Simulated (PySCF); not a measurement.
**CH7Ge2NO: core binding energies at several levels of theory**

Aim: compute the core binding energies of CH7Ge2NO (`O=[CH][GeH2][NH][GeH3]`) at several levels, and see how far they spread and what each costs.

Programs: PySCF 2.14.0, with density-fitted response routines of our own. Each step states its level of theory. These are calculated values for one molecule in the gas phase, unless marked as measured. Atoms count from 0, in the outputs and in this text.

**1. The molecule as given**

12 atoms, charge 0, multiplicity 1; geometry from: GFN2-xTB. The atoms were then displaced at random by about 0.01 Å, so the start is not that level's minimum.

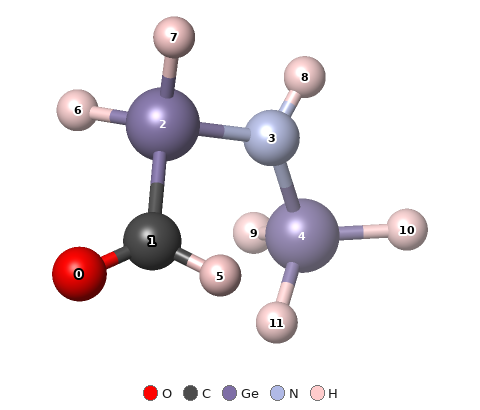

The starting geometry (oxygen red, carbon dark grey, germanium purple, nitrogen light blue, hydrogen pink), atoms numbered.

**2. Geometry optimisation at PBE0-D3(BJ)/def2-SVP**

The job: settings as JSON, then the geometry in Å.

```
{"job": {"xc": "PBE0", "basis": "def2-SVP", "d3": "d3bj", "grid": 1, "shake": 0.01, "kind": "geom"}, "charge": 0, "multiplicity": 1}
O      2.766790     1.091620    -0.962160
C      1.886460     0.815570    -0.184790
Ge     1.019980    -0.981990    -0.056900
N     -0.574340    -0.621210     0.651480
Ge    -1.828820     0.524540    -0.068570
H      1.496670     1.578340     0.535180
H      1.034290    -1.685510    -1.387860
H      1.706550    -1.897860     0.947310
H     -1.026500    -1.390720     1.173510
H     -2.497880    -0.008370    -1.282220
H     -2.859250     0.761820     1.017270
H     -1.084270     1.785500    -0.391290
```

Command:

```
> OMP_NUM_THREADS=1 python probes_run.py task.json out
```

This one command runs all jobs of the session in turn.

What it wrote:

```text
step   0  E = -4324.90818707  max force = 0.035743
step   1  E = -4324.91251476  max force = 0.016365
step   2  E = -4324.91340203  max force = 0.004777
step   3  E = -4324.91351920  max force = 0.000892
step   4  E = -4324.91357251  max force = 0.001677
step   5  E = -4324.91361337  max force = 0.001808
step   6  E = -4324.91365282  max force = 0.002069
step   7  E = -4324.91370234  max force = 0.001615
step   8  E = -4324.91379643  max force = 0.000871
step   9  E = -4324.91383078  max force = 0.000829
step  10  E = -4324.91385579  max force = 0.000535
step  11  E = -4324.91387739  max force = 0.000390
step  12  E = -4324.91389424  max force = 0.000410
step  13  E = -4324.91390802  max force = 0.000305
optimisation converged
```

It took 2.7 min on 1 thread of Arm Neoverse V1, shared host; peak memory 0.54 GiB.

Along the way:

```csv
step,energy from step 0 (eV),largest force component (eV/Å)
0,0.0000,1.8380
1,-0.1178,0.8415
2,-0.1419,0.2456
3,-0.1451,0.0459
4,-0.1465,0.0862
5,-0.1477,0.0930
6,-0.1487,0.1064
7,-0.1501,0.0830
8,-0.1526,0.0448
9,-0.1536,0.0426
10,-0.1543,0.0275
11,-0.1548,0.0201
12,-0.1553,0.0211
13,-0.1557,0.0157
```

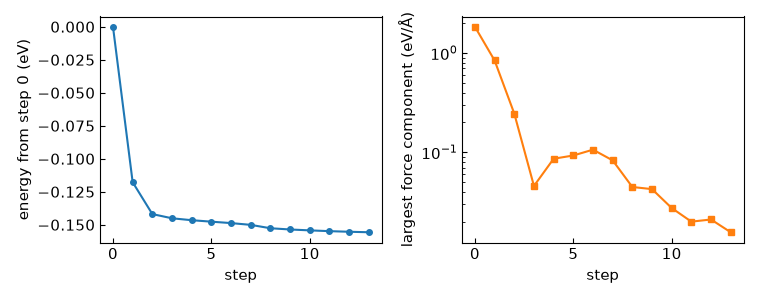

Energy and largest force along the relaxation.

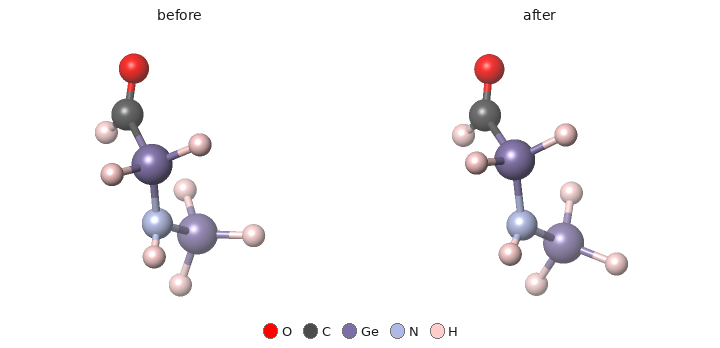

The geometry before (left) and after (right).

Close pairs (by a distance rule), those that changed most:

| bond | before (Å) | after (Å) | change (Å) |
| --- | --- | --- | --- |
| Ge4–H9 | 1.485 | 1.545 | +0.060 |
| Ge2–N3 | 1.782 | 1.832 | +0.051 |
| Ge4–H11 | 1.500 | 1.541 | +0.041 |
| Ge2–H6 | 1.506 | 1.543 | +0.038 |
| Ge4–H10 | 1.516 | 1.541 | +0.025 |
| N3–H8 | 1.034 | 1.015 | -0.019 |
| Ge2–H7 | 1.523 | 1.541 | +0.018 |
| N3–Ge4 | 1.845 | 1.836 | -0.009 |

The end geometry stands in the next job.

```
                         at the end point                value
  point group (found at 0.08 Å tolerance)                   C1
rotational constants (GHz, main isotopes)  3.785, 0.848, 0.723
                        dipole moment (D)                 2.78
```

**3. Core-electron binding energies: SCAN, X2C**

The job: settings as JSON, then the geometry in Å.

```
{"job": {"kind": "xps"}, "charge": 0, "multiplicity": 1}
O      2.806037     1.340038    -0.806701
C      1.910180     1.011823    -0.076677
Ge     1.106779    -0.820924    -0.134236
N     -0.563514    -0.725340     0.612725
Ge    -1.963613     0.269205    -0.035904
H      1.492160     1.731654     0.684310
H      1.110008    -1.285575    -1.605783
H      1.943437    -1.780738     0.733423
H     -0.801183    -1.464985     1.265897
H     -2.923945    -0.560521    -0.917045
H     -2.753110     0.877342     1.139309
H     -1.315377     1.380216    -0.883698
```

With the program's defaults for keys left out, this is: delta-SCF UKS SCAN, pcX-2 on the ionised atom, pcseg-1 elsewhere, spin-free X2C.

What it wrote:

```text
ground state, core basis on atom 0 (O), 162 functions
  cycle   1  E = -4360.05895843  |g| = 8.88e-01
  cycle   2  E = -4359.12384477  |g| = 2.24e+00
  cycle   3  E = -4360.19462116  |g| = 2.76e-01
  cycle   4  E = -4360.20360091  |g| = 1.81e-01
  cycle   5  E = -4360.21081992  |g| = 3.54e-02
  cycle   6  E = -4360.21112117  |g| = 1.21e-02
  cycle   7  E = -4360.21116455  |g| = 3.48e-03
  cycle   8  E = -4360.21116795  |g| = 9.89e-04
  cycle   9  E = -4360.21116647  |g| = 1.50e-04
  E(ground) = -4360.48122922 Eh
hole in O 1s of atom 0
  cycle   1  E = -4339.59010484  |g| = 2.22e+00
  cycle   2  E = -4337.93369299  |g| = 2.49e+00
  cycle   3  E = -4339.65752299  |g| = 1.16e+00
  cycle   4  E = -4340.05103222  |g| = 7.88e-01
  cycle   5  E = -4340.34483043  |g| = 3.64e-01
  cycle   6  E = -4340.42787402  |g| = 6.73e-02
  cycle   7  E = -4340.31307518  |g| = 3.71e-01
  cycle   8  E = -4340.42937717  |g| = 4.55e-02
  cycle   9  E = -4340.42399775  |g| = 9.64e-02
  cycle  10  E = -4340.42310469  |g| = 1.02e-01
  cycle  11  E = -4340.42836831  |g| = 5.93e-02
  cycle  12  E = -4340.43044838  |g| = 2.58e-02
  cycle  13  E = -4340.43097694  |g| = 3.99e-03
  cycle  14  E = -4340.43097729  |g| = 4.40e-03
  cycle  15  E = -4340.43096091  |g| = 6.11e-03
  cycle  16  E = -4340.43096500  |g| = 6.04e-03
  cycle  17  E = -4340.43098875  |g| = 2.36e-03
  cycle  18  E = -4340.43099456  |g| = 1.08e-03
  cycle  19  E = -4340.43099232  |g| = 5.60e-04
  cycle  20  E = -4340.43099246  |g| = 4.71e-05
  E(ion) = -4340.70170573 Eh   <S^2> = 1.0633   hole on atom = 1.000   binding energy = 538.228 eV
ground state, core basis on atom 1 (C), 162 functions
  cycle   1  E = -4360.18687544  |g| = 8.07e-02
  cycle   2  E = -4360.18294571  |g| = 1.53e-01
  cycle   3  E = -4360.18732669  |g| = 3.24e-02
  cycle   4  E = -4360.18752355  |g| = 8.35e-03
  cycle   5  E = -4360.18754197  |g| = 7.93e-04
  cycle   6  E = -4360.18754251  |g| = 3.55e-04
  E(ground) = -4360.45949438 Eh
hole in C 1s of atom 1
  cycle   1  E = -4348.84697540  |g| = 1.49e+00
  cycle   2  E = -4346.49293936  |g| = 2.35e+00
  cycle   3  E = -4348.83551608  |g| = 1.03e+00
  cycle   4  E = -4349.02403769  |g| = 8.62e-01
  cycle   5  E = -4349.34274682  |g| = 3.57e-01
  cycle   6  E = -4349.28390967  |g| = 4.15e-01
  cycle   7  E = -4349.39054781  |g| = 1.95e-01
  cycle   8  E = -4349.29312403  |g| = 3.89e-01
  cycle   9  E = -4349.35272951  |g| = 3.02e-01
  cycle  10  E = -4349.32598532  |g| = 3.48e-01
  cycle  11  E = -4349.30066169  |g| = 3.86e-01
  cycle  12  E = -4349.33130692  |g| = 3.41e-01
  cycle  13  E = -4349.33254331  |g| = 3.39e-01
  cycle  14  E = -4349.35882703  |g| = 2.90e-01
  cycle  15  E = -4349.42009650  |g| = 4.96e-02
  cycle  16  E = -4349.41854285  |g| = 6.56e-02
  cycle  17  E = -4349.39687732  |g| = 1.86e-01
  cycle  18  E = -4349.42196375  |g| = 1.31e-02
  cycle  19  E = -4349.41524898  |g| = 9.81e-02
  cycle  20  E = -4349.41965783  |g| = 5.97e-02
  cycle  21  E = -4349.42027630  |g| = 5.22e-02
  cycle  22  E = -4349.42058405  |g| = 4.76e-02
  cycle  23  E = -4349.42103517  |g| = 4.02e-02
  cycle  24  E = -4349.42204522  |g| = 1.35e-02
  cycle  25  E = -4349.42215552  |g| = 5.89e-03
  cycle  26  E = -4349.42214907  |g| = 6.65e-03
  cycle  27  E = -4349.42217904  |g| = 1.22e-03
  cycle  28  E = -4349.42218065  |g| = 1.77e-03
  cycle  29  E = -4349.42217994  |g| = 2.59e-04
  E(ion) = -4349.69258878 Eh   <S^2> = 1.1591   hole on atom = 1.000   binding energy = 292.982 eV
ground state, core basis on atom 3 (N), 162 functions
  cycle   1  E = -4360.19842387  |g| = 7.27e-02
  cycle   2  E = -4360.19838391  |g| = 2.24e-02
  cycle   3  E = -4360.19801841  |g| = 4.76e-02
  cycle   4  E = -4360.19848261  |g| = 4.80e-03
  cycle   5  E = -4360.19849092  |g| = 1.07e-03
  cycle   6  E = -4360.19848982  |g| = 4.44e-04
  E(ground) = -4360.46856792 Eh
hole in N 1s of atom 3
  cycle   1  E = -4344.61691427  |g| = 1.87e+00
  cycle   2  E = -4342.08984806  |g| = 2.69e+00
  cycle   3  E = -4344.84113764  |g| = 1.02e+00
  cycle   4  E = -4345.15334508  |g| = 6.94e-01
  cycle   5  E = -4345.31178681  |g| = 2.88e-01
  cycle   6  E = -4345.34847842  |g| = 6.60e-02
  cycle   7  E = -4345.35093199  |g| = 1.59e-02
  cycle   8  E = -4345.35106246  |g| = 4.16e-03
  cycle   9  E = -4345.35107257  |g| = 1.81e-03
  cycle  10  E = -4345.35107420  |g| = 3.72e-04
  E(ion) = -4345.62085688 Eh   <S^2> = 0.7679   hole on atom = 1.000   binding energy = 404.027 eV
```

Run time: 34 s. Hardware: 1 thread of Arm Neoverse V1, shared host; peak memory 0.55 GiB.

Binding energies by hole, beside the orbital energy of the ground state; the difference holds orbital relaxation and, for a density functional, its self-interaction error:

```
     hole  stands for                 environment          ΔSCF (eV)  −ε (eV)   ⟨S²⟩
O1s on O0          O0             carbonyl oxygen  538.23 (doubtful)    517.1  1.063
C1s on C1          C1             carbonyl carbon  292.98 (doubtful)    276.2  1.159
N1s on N3          N3  nitrogen bonded to 2 Ge, H             404.03    385.8  0.768
```

Doubtful: the ion did not converge, its hole moved, or its ⟨S²⟩ is well above 0.75.

**4. X-ray photoelectron lines: B3LYP, X2C**

Same as in step 3 but for these lines:

```diff
@@ -1,2 +1,2 @@
-{"job": {"kind": "xps"}, "charge": 0, "multiplicity": 1}
+{"job": {"kind": "xps", "xc": "B3LYP"}, "charge": 0, "multiplicity": 1}
 O      2.806037     1.340038    -0.806701
```

Method: delta-SCF UKS B3LYP, pcX-2 on the ionised atom, pcseg-1 elsewhere, spin-free X2C.

What it wrote:

```text
ground state, core basis on atom 0 (O), 162 functions
  cycle   1  E = -4360.30373280  |g| = 8.94e-01
  cycle   2  E = -4359.61657745  |g| = 2.03e+00
  cycle   3  E = -4360.45311922  |g| = 1.72e-01
  cycle   4  E = -4360.45534174  |g| = 1.43e-01
  cycle   5  E = -4360.45958915  |g| = 2.08e-02
  cycle   6  E = -4360.45969236  |g| = 6.70e-03
  cycle   7  E = -4360.45969894  |g| = 1.57e-03
  cycle   8  E = -4360.45969926  |g| = 3.28e-04
  E(ground) = -4360.46714567 Eh
hole in O 1s of atom 0
  cycle   1  E = -4339.85126547  |g| = 2.23e+00
  cycle   2  E = -4338.28336088  |g| = 2.48e+00
  cycle   3  E = -4340.03666267  |g| = 1.08e+00
  cycle   4  E = -4340.62033819  |g| = 3.92e-01
  cycle   5  E = -4340.67134012  |g| = 1.52e-01
  cycle   6  E = -4340.68029344  |g| = 6.14e-02
  cycle   7  E = -4340.68209024  |g| = 8.19e-03
  cycle   8  E = -4340.68215672  |g| = 2.70e-03
  cycle   9  E = -4340.68217299  |g| = 1.19e-03
  cycle  10  E = -4340.68218376  |g| = 1.50e-03
  cycle  11  E = -4340.68219074  |g| = 1.74e-03
  cycle  12  E = -4340.68219743  |g| = 1.25e-03
  cycle  13  E = -4340.68220166  |g| = 5.02e-04
  cycle  14  E = -4340.68220077  |g| = 1.30e-04
  E(ion) = -4340.68970422 Eh   <S^2> = 0.8343   hole on atom = 1.000   binding energy = 538.172 eV
ground state, core basis on atom 1 (C), 162 functions
  cycle   1  E = -4360.43605670  |g| = 6.61e-02
  cycle   2  E = -4360.43392599  |g| = 1.18e-01
  cycle   3  E = -4360.43652138  |g| = 1.67e-02
  cycle   4  E = -4360.43657230  |g| = 4.06e-03
  cycle   5  E = -4360.43657528  |g| = 7.75e-04
  cycle   6  E = -4360.43657486  |g| = 1.92e-04
  E(ground) = -4360.44392580 Eh
hole in C 1s of atom 1
  cycle   1  E = -4349.10054652  |g| = 1.50e+00
  cycle   2  E = -4346.92641273  |g| = 2.29e+00
  cycle   3  E = -4349.21475461  |g| = 9.19e-01
  cycle   4  E = -4349.53441402  |g| = 5.55e-01
  cycle   5  E = -4349.64524738  |g| = 1.93e-01
  cycle   6  E = -4349.65227745  |g| = 1.19e-01
  cycle   7  E = -4349.65987941  |g| = 1.81e-02
  cycle   8  E = -4349.66016703  |g| = 5.70e-03
  cycle   9  E = -4349.66025657  |g| = 4.92e-03
  cycle  10  E = -4349.66034136  |g| = 4.56e-03
  cycle  11  E = -4349.66039450  |g| = 2.09e-03
  cycle  12  E = -4349.66043748  |g| = 1.44e-03
  cycle  13  E = -4349.66047257  |g| = 1.00e-03
  cycle  14  E = -4349.66048732  |g| = 4.53e-04
  E(ion) = -4349.66794809 Eh   <S^2> = 0.9473   hole on atom = 1.000   binding energy = 293.229 eV
ground state, core basis on atom 3 (N), 162 functions
  cycle   1  E = -4360.44643783  |g| = 5.84e-02
  cycle   2  E = -4360.44594340  |g| = 5.81e-02
  cycle   3  E = -4360.44644811  |g| = 3.13e-02
  cycle   4  E = -4360.44663288  |g| = 6.83e-03
  cycle   5  E = -4360.44664387  |g| = 1.30e-03
  cycle   6  E = -4360.44664360  |g| = 1.52e-04
  E(ground) = -4360.45413038 Eh
hole in N 1s of atom 3
  cycle   1  E = -4344.87868569  |g| = 1.88e+00
  cycle   2  E = -4343.97254096  |g| = 2.24e+00
  cycle   3  E = -4345.49980458  |g| = 5.04e-01
  cycle   4  E = -4345.47862180  |g| = 5.59e-01
  cycle   5  E = -4345.60032122  |g| = 8.84e-02
  cycle   6  E = -4345.60341655  |g| = 2.38e-02
  cycle   7  E = -4345.60371903  |g| = 4.64e-03
  cycle   8  E = -4345.60373073  |g| = 9.15e-04
  cycle   9  E = -4345.60373214  |g| = 3.73e-04
  E(ion) = -4345.61117083 Eh   <S^2> = 0.7601   hole on atom = 1.000   binding energy = 403.898 eV
```

It took 49 s on 1 thread of Arm Neoverse V1, shared host; peak memory 0.76 GiB.

Binding energies by hole, beside the orbital energy of the ground state; the difference holds orbital relaxation and, for a density functional, its self-interaction error:

```csv
hole,stands for,environment,ΔSCF (eV),−ε (eV),⟨S²⟩
O1s on O0,O0,carbonyl oxygen,538.17,521.4,0.834
C1s on C1,C1,carbonyl carbon,293.23 (doubtful),279.6,0.947
N1s on N3,N3,"nitrogen bonded to 2 Ge, H",403.90,389.5,0.760
```

Doubtful: the ion did not converge, its hole moved, or its ⟨S²⟩ is well above 0.75.

**5. Core holes by ΔSCF: PBE0, X2C**

Same as in step 4 but for these lines:

```diff
@@ -1,2 +1,2 @@
-{"job": {"kind": "xps", "xc": "B3LYP"}, "charge": 0, "multiplicity": 1}
+{"job": {"kind": "xps", "xc": "PBE0"}, "charge": 0, "multiplicity": 1}
 O      2.806037     1.340038    -0.806701
```

With the program's defaults for keys left out, this is: delta-SCF UKS PBE0, pcX-2 on the ionised atom, pcseg-1 elsewhere, spin-free X2C.

What it wrote:

```text
ground state, core basis on atom 0 (O), 162 functions
  cycle   1  E = -4359.49425455  |g| = 8.20e-01
  cycle   2  E = -4359.00296740  |g| = 1.77e+00
  cycle   3  E = -4359.62456904  |g| = 1.34e-01
  cycle   4  E = -4359.62612899  |g| = 1.07e-01
  cycle   5  E = -4359.62854892  |g| = 1.48e-02
  cycle   6  E = -4359.62859954  |g| = 4.71e-03
  cycle   7  E = -4359.62860602  |g| = 1.22e-03
  cycle   8  E = -4359.62860704  |g| = 2.23e-04
  E(ground) = -4359.63454091 Eh
hole in O 1s of atom 0
  cycle   1  E = -4339.03702030  |g| = 2.23e+00
  cycle   2  E = -4337.61229432  |g| = 2.37e+00
  cycle   3  E = -4339.27981098  |g| = 1.03e+00
  cycle   4  E = -4339.82214537  |g| = 3.41e-01
  cycle   5  E = -4339.86111652  |g| = 1.38e-01
  cycle   6  E = -4339.86871663  |g| = 5.10e-02
  cycle   7  E = -4339.86980324  |g| = 7.05e-03
  cycle   8  E = -4339.86984270  |g| = 1.90e-03
  cycle   9  E = -4339.86984803  |g| = 9.42e-04
  cycle  10  E = -4339.86985055  |g| = 4.44e-04
  E(ion) = -4339.87584573 Eh   <S^2> = 0.7677   hole on atom = 1.000   binding energy = 537.661 eV
ground state, core basis on atom 1 (C), 162 functions
  cycle   1  E = -4359.60491214  |g| = 8.27e-02
  cycle   2  E = -4359.60261982  |g| = 1.25e-01
  cycle   3  E = -4359.60547043  |g| = 2.47e-02
  cycle   4  E = -4359.60558397  |g| = 2.31e-03
  cycle   5  E = -4359.60558873  |g| = 6.23e-04
  cycle   6  E = -4359.60558724  |g| = 1.20e-04
  E(ground) = -4359.61148400 Eh
hole in C 1s of atom 1
  cycle   1  E = -4348.29018884  |g| = 1.50e+00
  cycle   2  E = -4346.29137890  |g| = 2.18e+00
  cycle   3  E = -4348.43520644  |g| = 8.79e-01
  cycle   4  E = -4348.74294815  |g| = 5.03e-01
  cycle   5  E = -4348.83582019  |g| = 1.79e-01
  cycle   6  E = -4348.84545956  |g| = 8.44e-02
  cycle   7  E = -4348.84867688  |g| = 1.60e-02
  cycle   8  E = -4348.84891167  |g| = 6.17e-03
  cycle   9  E = -4348.84903006  |g| = 4.03e-03
  cycle  10  E = -4348.84912624  |g| = 2.13e-03
  cycle  11  E = -4348.84916070  |g| = 1.11e-03
  cycle  12  E = -4348.84916818  |g| = 8.67e-04
  cycle  13  E = -4348.84917510  |g| = 7.99e-04
  cycle  14  E = -4348.84919177  |g| = 8.15e-04
  cycle  15  E = -4348.84920748  |g| = 9.62e-04
  cycle  16  E = -4348.84921380  |g| = 9.11e-04
  cycle  17  E = -4348.84923944  |g| = 1.00e-03
  cycle  18  E = -4348.84926419  |g| = 1.02e-03
  cycle  19  E = -4348.84926713  |g| = 4.64e-04
  E(ion) = -4348.85527699 Eh   <S^2> = 0.8818   hole on atom = 1.000   binding energy = 292.691 eV
ground state, core basis on atom 3 (N), 162 functions
  cycle   1  E = -4359.61539761  |g| = 7.69e-02
  cycle   2  E = -4359.61505352  |g| = 5.18e-02
  cycle   3  E = -4359.61525206  |g| = 4.28e-02
  cycle   4  E = -4359.61562400  |g| = 6.50e-03
  cycle   5  E = -4359.61563235  |g| = 1.60e-03
  cycle   6  E = -4359.61563317  |g| = 1.80e-04
  E(ground) = -4359.62162999 Eh
hole in N 1s of atom 3
  cycle   1  E = -4344.06043224  |g| = 1.88e+00
  cycle   2  E = -4343.39618379  |g| = 2.08e+00
  cycle   3  E = -4344.71784940  |g| = 4.18e-01
  cycle   4  E = -4344.71912404  |g| = 4.15e-01
  cycle   5  E = -4344.78587365  |g| = 6.80e-02
  cycle   6  E = -4344.78770312  |g| = 1.49e-02
  cycle   7  E = -4344.78782342  |g| = 3.17e-03
  cycle   8  E = -4344.78783116  |g| = 8.76e-04
  cycle   9  E = -4344.78783137  |g| = 3.47e-04
  E(ion) = -4344.79380070 Eh   <S^2> = 0.7625   hole on atom = 1.000   binding energy = 403.486 eV
```

Wall time 49 s (1 thread of Arm Neoverse V1, shared host); peak memory 0.76 GiB.

Binding energies by hole, beside the orbital energy of the ground state; the difference holds orbital relaxation and, for a density functional, its self-interaction error:

| hole | stands for | environment | ΔSCF (eV) | −ε (eV) | ⟨S²⟩ |
| --- | --- | --- | --- | --- | --- |
| O1s on O0 | O0 | carbonyl oxygen | 537.66 | 523.5 | 0.768 |
| C1s on C1 | C1 | carbonyl carbon | 292.69 (doubtful) | 280.9 | 0.882 |
| N1s on N3 | N3 | nitrogen bonded to 2 Ge, H | 403.49 | 391.4 | 0.763 |

Doubtful: the ion did not converge, its hole moved, or its ⟨S²⟩ is well above 0.75.

(Continued in part 2 of 3.)
